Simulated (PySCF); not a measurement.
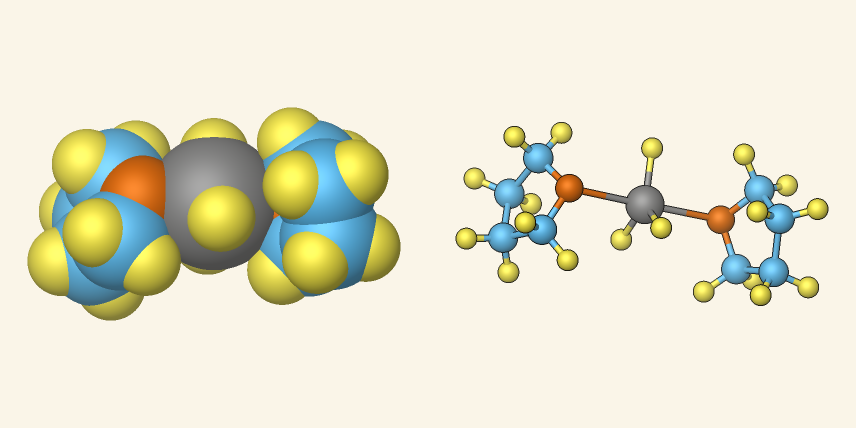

The same structure drawn twice, from different directions. Colours: gallium grey, oxygen orange, carbon blue, hydrogen yellow.

The computed structure is the end point of a PBE0-D3(BJ)/def2-SVP optimisation. No frequency run is at hand to confirm it as a minimum.

Description:

It has 30 atoms: 8 carbon, 19 hydrogen, 1 gallium and 2 oxygen (C8H19GaO2). This geometry has C2 symmetry. Coordination: 1 Ga trigonal bipyramidal; 2 O trigonal pyramidal; 8 C tetrahedral.

Run time: the PBE0-D3(BJ)/def2-SVP geometry optimisation behind this (30 atoms in its input) needed 2.8 min of wall time on 2 threads of AMD EPYC 9R45, with a peak memory of 1.9 GiB. The host was shared, so the time is rough.
